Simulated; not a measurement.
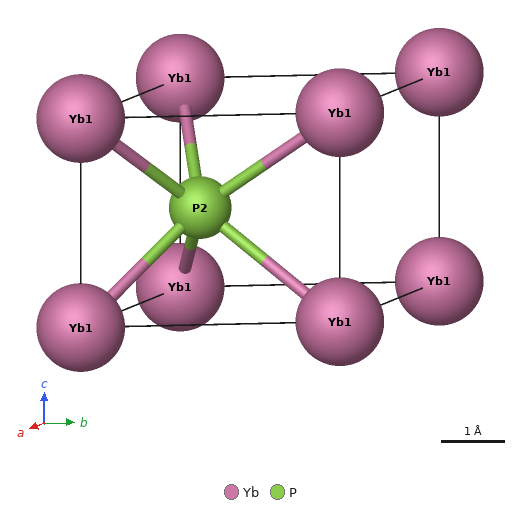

*The input geometry (ball-and-stick view of the cell of the calculation, seen slightly off an axis; atoms are numbered from 1 in the order of the input). An atom can appear more than once, as a periodic image.*

**Geometry relaxation, with input and output: YbP (part 1 of 2)**

The run: geometry relaxation of YbP (2 atoms in the cell). Method and program: DFT PBE, scalar-relativistic, plane waves, PAW, spin-polarised.

The structure was built on a prototype by a generator; it need not be a known phase. It belongs to a series of runs on one base structure; here: volume × 1.070. Figures and captions count atoms from 1; the log counts them from 0 in places.

### Output
```
Warning: where an SCF of this run starts from atoms to list the orders of its open shells, Yb (site 0, from 0) starts with -0.44 μB on its 4f shell, in the place of the -0.32 μB that the deck gives it: an open f shell starts with all that it can hold by Hund's first rule. To start from spheres of the given moment, type scf.initial_density.shell_occupations: []
Yb: projections on atomic orbitals take those of the free atom [Kr 4d10] 4f14 5s2 5p6 5d0 6s2, of charge +0.00 (hamiltonian.pseudopotentials.projection_atoms); the dataset's partial waves leave at most 1.5e-4 of an orbital's norm unspanned inside its sphere
Engine: dft, aarch64-unknown-linux-gnu
Pseudopotentials: kind: paw
Pseudopotential: Yb, paw, valence charge 24, recommended cutoff 420 eV (normal), Yb.paw
Pseudopotential: P, paw, valence charge 5, recommended cutoff 420 eV (normal), P.paw
Functional definition: PBE
  parameter kappa = 0.804
  parameter beta = 0.06672455060314922
  exchange = pbe_x(kappa = kappa, mu = beta*pi^2/3)
  correlation = pbe_c(beta = beta)
Crystal: 2 atoms, lattice volume = 50.745 Å³
Basis set: ecut = 420 eV, 977 PW (Γ), exchange–correlation on 60×60×48 points (8 copies of the dense FFT grid, shifted against one another)
Bands: 19, of which v1, the nominal top of the filled ones, is band 15 counted from 1 (14 counted from 0)
Symmetry: 12 space group operations
Space group: P-6m2 (ITA 187), of the structure as read, at distance tolerance 3.7e-5 Å
Magnetic group: BNS 187.209 (UNI 1439), of the structure as read, at distance tolerance 3.7e-5 Å
k-points: 84 of 1000 (time reversal used)
Non-local potential: Yb, projectors of the file, l = 0: 3, l = 1: 2, l = 2: 2, l = 3: 3
Non-local potential: P, projectors of the file, l = 0: 2, l = 1: 2, l = 2: 2
PAW form: soft (Blöchl's): semilocal exchange-correlation on the pseudo side does not see the compensation charge
PAW one-centre angular grid: Yb, 590 points (default); XC on 64 Gauss nodes
PAW one-centre angular grid: P, 110 points (default); XC on 64 Gauss nodes
Initial density: superposition of atomic densities (chi_scale 0.1, normalization cell)
Starting moments: Σ|m| = 0.32 μB on 1 of 2 sites
Initial wavefunctions: pseudopotential atomic-orbital guess
Functional: x = pbe(κ = 0.804, μ = 0.2195149727645171), c = pbe(β = 0.06672455060314922)
SCF iter   1: F=—  HF=-14552.964599 eV  |F-HF|=—  |Δ(HF+E_count)|=         —  Δρ=2.47e-2 (↑1.88e-2 ↓2.47e-2)  dr2=1.71e0  dr2_m=8.80e-3  M=-0.389 μB ∫|m|=0.403 μB  β_m=0.30  ethr=3.10e-3  ⟨swp⟩=5.2  Hψ=15877  notcnv=0
Mixer restart at iter 1: flushing history
preconditioner: auto → none  [metal: Δε(μ)=0.003 eV  Ē_g=10.451 eV  σ=0.050 eV  W_gap=0.03  n_scr=8 (ndim 8)  ℏωp=27.1 eV  f_vac=0.000  D(μ)=7.16/eV (n_scr^D=118)  sad-step TF]
SCF iter   2: F=—  HF=-14552.806529 eV  |F-HF|=—  |Δ(HF+E_count)|=   1.58e-1  Δρ=1.57e-2 (↑1.28e-2 ↓1.57e-2)  dr2=8.31e-1  dr2_m=6.29e-3  M=-0.386 μB ∫|m|=0.397 μB  β_m=0.43  ethr=3.10e-3  ⟨swp⟩=2.9  Hψ=6607  notcnv=0  defer=56
SCF iter   3: F=—  HF=-14552.617983 eV  |F-HF|=—  |Δ(HF+E_count)|=   1.89e-1  Δρ=9.45e-3 (↑6.12e-3 ↓9.45e-3)  dr2=1.17e-1  dr2_m=2.05e-3  M=-0.381 μB ∫|m|=0.391 μB  β_m=0.43  ethr=2.87e-3  ⟨swp⟩=2.9  Hψ=6933  notcnv=0  defer=56
SCF iter   4: F=—  HF=-14552.576024 eV  |F-HF|=—  |Δ(HF+E_count)|=   4.20e-2  Δρ=3.19e-3 (↑3.19e-3 ↓2.53e-3)  dr2=1.00e-2  dr2_m=1.34e-3  M=-0.370 μB ∫|m|=0.380 μB  β_m=0.65  ethr=4.02e-4  ⟨swp⟩=3.2  Hψ=6827  notcnv=0  defer=56
SCF iter   5: F=—  HF=-14552.586160 eV  |F-HF|=—  |Δ(HF+E_count)|=   1.01e-2  Δρ=2.13e-3 (↑2.13e-3 ↓2.86e-4)  dr2=1.70e-3  dr2_m=5.83e-4  M=-0.358 μB ∫|m|=0.365 μB  β_m=0.82  ethr=3.47e-5  ⟨swp⟩=2.1  Hψ=7221  notcnv=0  defer=56
SCF iter   6: F=—  HF=-14552.592430 eV  |F-HF|=—  |Δ(HF+E_count)|=   6.27e-3  Δρ=1.11e-3 (↑9.72e-4 ↓1.11e-3)  dr2=4.04e-4  dr2_m=4.49e-4  M=-0.338 μB ∫|m|=0.344 μB  β_m=0.79  ethr=5.87e-6  ⟨swp⟩=2.2  Hψ=6664  notcnv=0  defer=58
SCF iter   7: F=—  HF=-14552.592854 eV  |F-HF|=—  |Δ(HF+E_count)|=   4.24e-4  Δρ=5.42e-4 (↑3.36e-4 ↓5.42e-4)  dr2=3.72e-5  dr2_m=8.40e-5  M=-0.333 μB ∫|m|=0.338 μB  β_m=0.89  ethr=1.39e-6  ⟨swp⟩=2.0  Hψ=5830  notcnv=0  defer=58
SCF iter   8: F=—  HF=-14552.592919 eV  |F-HF|=—  |Δ(HF+E_count)|=   6.46e-5  Δρ=3.65e-5 (↑3.65e-5 ↓3.64e-5)  dr2=4.92e-6  dr2_m=7.43e-8  M=-0.330 μB ∫|m|=0.335 μB  β_m=0.84  ethr=1.28e-7  ⟨swp⟩=2.8  Hψ=7378  notcnv=0  defer=58
SCF iter   9: F=—  HF=-14552.592918 eV  |F-HF|=—  |Δ(HF+E_count)|=   1.20e-6  Δρ=1.41e-5 (↑1.41e-5 ↓4.02e-6)  dr2=7.77e-8  dr2_m=2.89e-8  M=-0.330 μB ∫|m|=0.335 μB  β_m=0.92  ethr=1.70e-8  ⟨swp⟩=2.3  Hψ=5409  notcnv=0  defer=58
SCF iter  10: F=—  HF=-14552.592918 eV  |F-HF|=—  |Δ(HF+E_count)|=   5.82e-7  Δρ=4.43e-6 (↑4.43e-6 ↓7.05e-7)  dr2=8.72e-9  dr2_m=2.47e-9  M=-0.330 μB ∫|m|=0.335 μB  β_m=0.93  ethr=2.68e-10  ⟨swp⟩=3.2  Hψ=7375  notcnv=0  defer=58
SCF iter  11: F=-14552.592918 eV  HF=-14552.592918 eV  |F-HF|=8.29e-10  |Δ(HF+E_count)|=   2.45e-8  Δρ=8.25e-7 (↑8.25e-7 ↓3.69e-7)  dr2=5.80e-10  dr2_m=4.78e-11  M=-0.330 μB ∫|m|=0.335 μB  ethr=3.01e-11  ⟨swp⟩=5.8  Hψ=16703  notcnv=0
SCF 1 converged in 11 iterations: F = -14552.592918 eV  dr2 = 5.80e-10
  greatest PAW one-centre occupation: 0.997 electrons in one spin orbital (limit 2), on the Yb atom at site 0 (counted from 0), in its partial waves of l = 0
relax step   1: F+E_penalty+E_count = -14552.59291829 eV  Δ(F+E_penalty+E_count) = +0.000e0 eV  max|allowed force component| = 1.850e-17 eV/Å  Δτ_max = 0.0000 Å  P = -3.579 GPa  Ω = 50.745 Å³  fix = [volume]  reactions: volume -3.579 GPa  (11 SCF iters, dr2 threshold 1.00e-7 eV, accepted)
Initial density: handed on by an earlier stage of this run
Starting moments: Σ|m| = 0.32 μB on 1 of 2 sites; this step starts from the density that it was given
Initial wavefunctions: those handed on with the density
iter 1 solved again at ethr=2.17e-7 eV; its pass at ethr=3.10e-3 eV (dr2=6.30e-5 eV) is discarded
SCF iter   1: F=—  HF=-14552.593123 eV  |F-HF|=—  |Δ(HF+E_count)|=         —  Δρ=4.97e-4 (↑4.80e-4 ↓4.97e-4)  dr2=2.31e-5  dr2_m=1.02e-4  M=-0.338 μB ∫|m|=0.342 μB  β_m=0.65  ethr=2.17e-7  ⟨swp⟩=3.1  Hψ=22156  notcnv=0
preconditioner: auto → none  [metal: Δε(μ)=0.005 eV  Ē_g=10.286 eV  σ=0.050 eV  W_gap=0.05  n_scr=8 (ndim 8)  ℏωp=27.1 eV  f_vac=0.036  D(μ)=5.65/eV (n_scr^D=70)]
SCF iter   2: F=—  HF=-14552.593123 eV  |F-HF|=—  |Δ(HF+E_count)|=   2.66e-7  Δρ=1.92e-4 (↑1.92e-4 ↓1.62e-4)  dr2=2.21e-6  dr2_m=1.38e-5  M=-0.338 μB ∫|m|=0.342 μB  β_m=0.65  ethr=7.96e-8  ⟨swp⟩=2.3  Hψ=5157  notcnv=0
SCF iter   3: F=—  HF=-14552.593127 eV  |F-HF|=—  |Δ(HF+E_count)|=   4.08e-6  Δρ=9.25e-5 (↑9.25e-5 ↓7.36e-5)  dr2=1.28e-5  dr2_m=6.55e-8  M=-0.338 μB ∫|m|=0.342 μB  β_m=0.47  ethr=7.63e-9  ⟨swp⟩=3.1  Hψ=7196  notcnv=0
SCF iter   4: F=—  HF=-14552.593125 eV  |F-HF|=—  |Δ(HF+E_count)|=   2.67e-6  Δρ=1.04e-5 (↑1.04e-5 ↓9.26e-6)  dr2=1.19e-7  dr2_m=2.46e-8  M=-0.338 μB ∫|m|=0.342 μB  β_m=0.56  ethr=7.63e-9  ⟨swp⟩=3.0  Hψ=6784  notcnv=0
SCF iter   5: F=—  HF=-14552.593125 eV  |F-HF|=—  |Δ(HF+E_count)|=   2.21e-7  Δρ=9.79e-6 (↑9.79e-6 ↓2.40e-6)  dr2=3.43e-8  dr2_m=1.35e-8  M=-0.338 μB ∫|m|=0.342 μB  β_m=0.78  ethr=4.10e-10  ⟨swp⟩=2.0  Hψ=5506  notcnv=0
SCF iter   6: F=—  HF=-14552.593125 eV  |F-HF|=—  |Δ(HF+E_count)|=   2.12e-7  Δρ=7.21e-6 (↑7.21e-6 ↓1.80e-6)  dr2=1.83e-8  dr2_m=8.92e-9  M=-0.338 μB ∫|m|=0.342 μB  β_m=0.89  ethr=1.18e-10  ⟨swp⟩=2.2  Hψ=5846  notcnv=0
SCF iter   7: F=—  HF=-14552.593125 eV  |F-HF|=—  |Δ(HF+E_count)|=   5.45e-8  Δρ=3.69e-6 (↑3.69e-6 ↓5.97e-7)  dr2=5.56e-9  dr2_m=1.54e-9  M=-0.338 μB ∫|m|=0.342 μB  β_m=0.87  ethr=6.31e-11  ⟨swp⟩=2.5  Hψ=6539  notcnv=0
iter 8 did not close the SCF: its close was put off for a magnetic moment that had not settled (scf_convergence_deferred on its scf_iter line)
SCF iter   8: F=-14552.593125 eV  HF=-14552.593125 eV  |F-HF|=4.67e-8  |Δ(HF+E_count)|=   1.52e-8  Δρ=7.97e-6 (↑7.97e-6 ↓1.05e-6)  dr2=4.12e-8  dr2_m=6.15e-9  M=-0.338 μB ∫|m|=0.342 μB  β_m=0.80  ethr=1.92e-11  ⟨swp⟩=2.2  Hψ=12563  notcnv=0
SCF iter   9: F=-14552.593125 eV  HF=-14552.593125 eV  |F-HF|=3.75e-9  |Δ(HF+E_count)|=   3.77e-9  Δρ=2.32e-6 (↑2.32e-6 ↓2.05e-7)  dr2=3.16e-9  dr2_m=5.81e-10  M=-0.338 μB ∫|m|=0.342 μB  ethr=1.92e-11  ⟨swp⟩=2.7  Hψ=12167  notcnv=0
SCF 2 converged in 9 iterations: F = -14552.593125 eV  dr2 = 3.16e-9
relax step   2: F+E_penalty+E_count = -14552.59312504 eV  Δ(F+E_penalty+E_count) = -2.067e-4 eV  max|allowed force component| = 9.252e-18 eV/Å  Δτ_max = 0.0000 Å  P = -3.547 GPa  Ω = 50.745 Å³  energy of the carried Pulay correction = +6.642e-7 eV  fix = [volume]  reactions: volume -3.547 GPa  (9 SCF iters, dr2 threshold 1.59e-7 eV, accepted)
Initial wavefunctions: pseudopotential atomic-orbital guess (no wavefunctions were taken with the density)
iter 1 solved again at ethr=1.57e-8 eV; its pass at ethr=3.10e-3 eV (dr2=4.56e-6 eV) is discarded
SCF iter   1: F=—  HF=-14552.593123 eV  |F-HF|=—  |Δ(HF+E_count)|=         —  Δρ=1.44e-6 (↑1.40e-6 ↓1.44e-6)  dr2=3.50e-10  dr2_m=3.58e-11  M=-0.338 μB ∫|m|=0.342 μB  β_m=0.65  ethr=1.57e-8  ⟨swp⟩=5.4  Hψ=30759  notcnv=0
preconditioner: auto → none  [metal: Δε(μ)=0.004 eV  Ē_g=10.287 eV  σ=0.050 eV  W_gap=0.05  n_scr=8 (ndim 8)  ℏωp=27.1 eV  f_vac=0.035  D(μ)=5.63/eV (n_scr^D=70)]
SCF iter   2: F=—  HF=-14552.593123 eV  |F-HF|=—  |Δ(HF+E_count)|=   2.46e-7  Δρ=1.04e-6 (↑1.04e-6 ↓8.10e-7)  dr2=9.64e-10  dr2_m=1.13e-11  M=-0.338 μB ∫|m|=0.342 μB  β_m=0.30  ethr=1.21e-12  ⟨swp⟩=4.0  Hψ=9758  notcnv=0
SCF iter   3: F=—  HF=-14552.593123 eV  |F-HF|=—  |Δ(HF+E_count)|=   3.01e-9  Δρ=6.81e-7 (↑6.81e-7 ↓6.54e-7)  dr2=8.09e-11  dr2_m=5.89e-12  M=-0.338 μB ∫|m|=0.342 μB  β_m=0.42  ethr=1.21e-12  ⟨swp⟩=2.4  Hψ=5866  notcnv=0
SCF iter   4: F=—  HF=-14552.593123 eV  |F-HF|=—  |Δ(HF+E_count)|=   5.70e-9  Δρ=2.31e-7 (↑1.69e-7 ↓2.31e-7)  dr2=1.93e-11  dr2_m=2.10e-12  M=-0.338 μB ∫|m|=0.342 μB  β_m=0.48  ethr=1.00e-12  ⟨swp⟩=2.0  Hψ=5408  notcnv=0
SCF iter   5: F=—  HF=-14552.593123 eV  |F-HF|=—  |Δ(HF+E_count)|=  3.42e-10  Δρ=9.06e-8 (↑9.06e-8 ↓6.53e-8)  dr2=1.24e-12  dr2_m=2.23e-12  M=-0.338 μB ∫|m|=0.342 μB  β_m=0.74  ethr=1.00e-12  ⟨swp⟩=2.1  Hψ=4598  notcnv=0
SCF iter   6: F=-14552.593123 eV  HF=-14552.593123 eV  |F-HF|=3.64e-11  |Δ(HF+E_count)|=  1.82e-11  Δρ=2.47e-7 (↑2.47e-7 ↓3.48e-8)  dr2=3.50e-11  dr2_m=6.93e-12  M=-0.338 μB ∫|m|=0.342 μB  ethr=1.00e-12  ⟨swp⟩=4.0  Hψ=13099  notcnv=0
SCF 3 converged in 6 iterations: F = -14552.593123 eV  dr2 = 3.50e-11
relax step   3: F+E_penalty+E_count = -14552.59312313 eV  Δ(F+E_penalty+E_count) = +1.900e-6 eV  max|allowed force component| = 2.776e-17 eV/Å  Δτ_max = 0.0000 Å  P = -3.546 GPa  Ω = 50.745 Å³  fix = [volume]  reactions: volume -3.546 GPa  stress off target by 3.33e-2 GPa on what of the cell is left free  SCF on the basis re-selected at this cell (its energy is not comparable with the rows above)  (6 SCF iters)
```

Timing: the PBE fixed-volume relaxation behind this (2 atoms in its input) took 38 s on 2 threads of Arm Neoverse V2, with a peak memory of 0.48 GiB. Command: `dft run input.yaml --threads 2 --pin off --max-ram 2662MiB --backend cpu --events-out ev --progress --plain --runs-dir out`. The host was shared, so the time is rough. The program was a development build.
